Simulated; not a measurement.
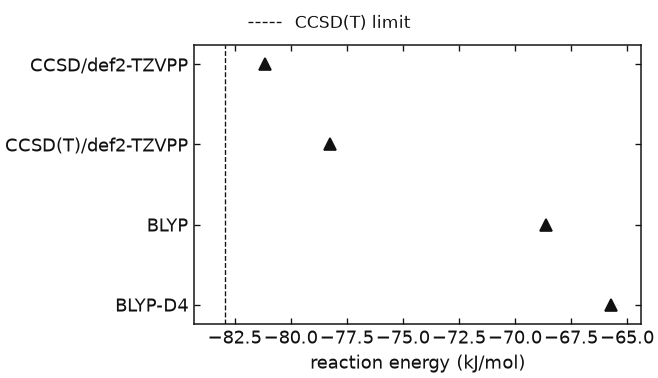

Electronic reaction energy of C₃H₄F₂ (FC1(F)CC1) + H₂ ([H][H]) → C₃H₅F (FC1CC1) + HF (F) (SMILES in brackets) at several levels (functionals in def2-TZVPP unless a basis is named), isolated molecules at PBE0-D4 triple-zeta geometries, minima by their frequencies, no zero-point or thermal terms. The line is frozen-core CCSD(T) at the basis limit (MP2 extrapolated from triple and quadruple zeta, plus CCSD(T) less MP2 in a smaller set). No dispersion term is added to BLYP. The distance of CCSD/def2-TZVPP and CCSD(T)/def2-TZVPP to the limit includes basis error. The limit lies 4.7 kJ/mol from CCSD(T)/def2-TZVPP, so the line itself is uncertain by a part of that.

Which level comes closest to the line (CCSD(T) limit), and which misses most?

Closest CCSD/def2-TZVPP (−81.1 kJ/mol), against −82.9 kJ/mol; farthest BLYP-D4 (−65.7 kJ/mol).

Give the values.

| level | kJ/mol | less CCSD(T) limit |
| --- | --- | --- |
| CCSD/def2-TZVPP | −81.1 | 1.8 |
| CCSD(T)/def2-TZVPP | −78.2 | 4.7 |
| BLYP | −68.6 | 14.3 |
| BLYP-D4 | −65.7 | 17.2 |
| CCSD(T) limit | −82.9 | 0.0 |
